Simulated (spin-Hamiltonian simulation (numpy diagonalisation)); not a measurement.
# EPR spectrum of a phosphorus-centred radical

This powder spectrum is simulated, not measured: a spin Hamiltonian for a phosphorus-centred radical with chosen parameters was diagonalised for many field directions at 9.5 GHz.

Parameters: spin S = 1/2; g = 2.0092; A⊥(³¹P) = 1802 MHz and A∥(³¹P) = 2385 MHz; four neighbouring Al atoms with an isotropic coupling of 21.5 MHz and a dipolar one of 0.610 MHz to ²⁷Al; line width 0.8 mT from peak to peak.

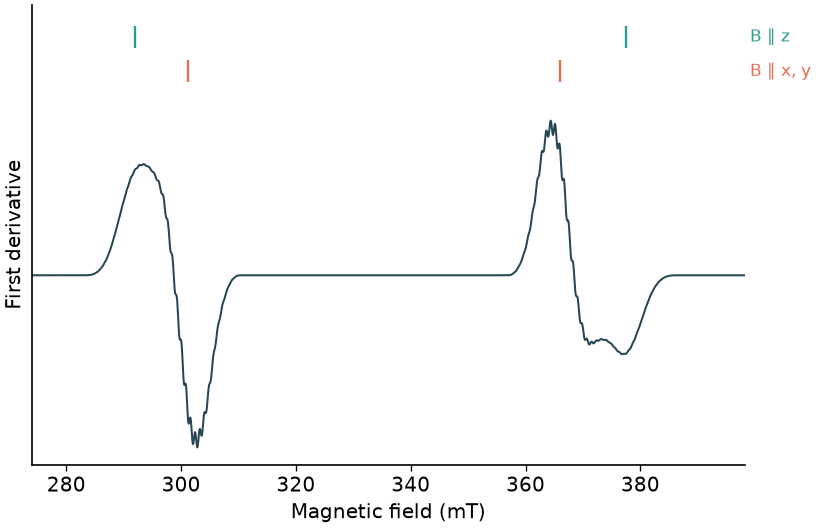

The marks above the curve show where single crystallites absorb with the field along the named axis, the nucleus included, without the splitting by neighbouring nuclei. The hyperfine coupling to ³¹P, 2.38 GHz, is not small beside the microwave quantum of 9.5 GHz, so its lines don't lie evenly about the field of 337.8 mT that g alone would give. Within the plot the strongest are computed at 291.9 and 377.5 mT for a field along z.
